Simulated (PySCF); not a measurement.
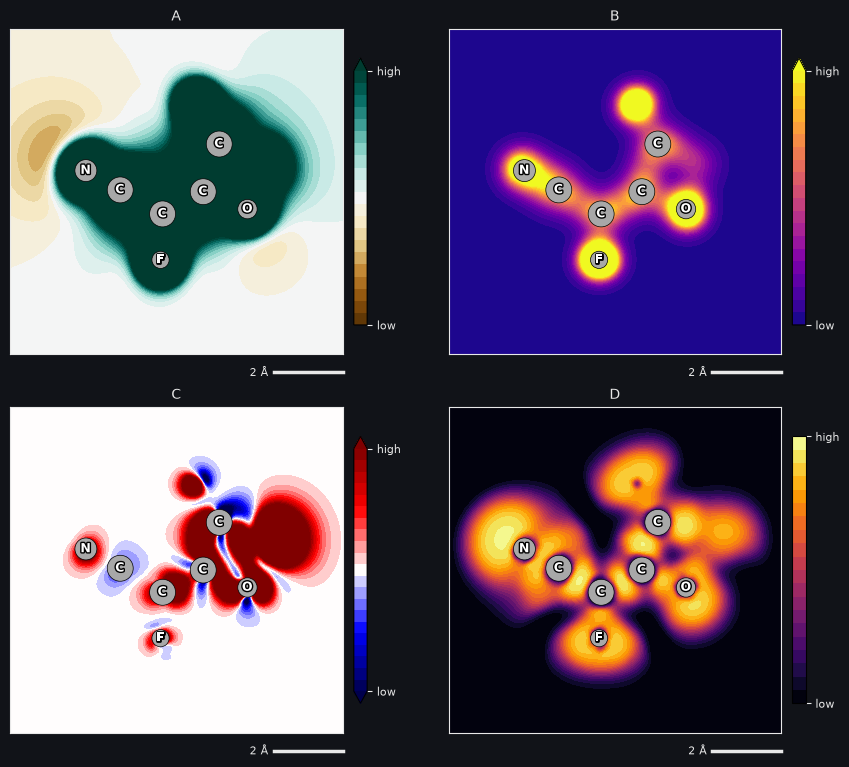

C₅F₂NO (doublet): 4 fields on the plane of atoms F4, C3 and C5, with unlabelled colour scales. Grey discs cover the atomic cores.

Geometry: GFN2-xTB.

The calculation used UKS B3LYP, pcH-1 on C F N O, non-relativistic, mean-field spin-orbit, GIAO (PySCF).

Input

```
{"job": {"kind": "epr", "basis": "pcH-1"}, "charge": 0, "multiplicity": 2}
N      2.506617    -1.404559    -0.188964
C      1.795510    -0.515228    -0.070921
C      0.919913     0.588270     0.063383
F      1.476281     1.799940     0.113467
C     -0.408707     0.424768     0.198160
O     -1.413398     1.376587     0.265470
C     -2.239305     0.349020    -0.185650
C     -1.375296    -0.669464     0.036259
F     -1.248054    -1.943340    -0.256383
```

Launched as:

```sh
OMP_NUM_THREADS=1 python probes_run.py task.json out
```

Q: The panels show electron density, electron localisation function, electrostatic potential and spin density in some order. Assign them.

A: Panel A: electrostatic potential (strongly positive close to the atoms, with negative regions outside electron-rich atoms). Panel B: electron density. Panel C: spin density (confined to the atoms that carry the unpaired spin). Panel D: electron localisation function. From the grid: C–N (1.14 Å): the density is about 3.6 e/Å³ at the midpoint; the ELF peaks at about 0.85 between the atoms; a multiple bond. C–F (1.33 Å): the density is about 2.3 e/Å³ at the midpoint; the ELF peaks at about 0.85 between the atoms, as expected for a polar covalent bond.

The PySCF run behind this (9 atoms in its input) took 50 s of wall time on one thread of Arm Neoverse V1, with a peak memory of 0.78 GiB. The host was shared with other jobs, which can slow a run.
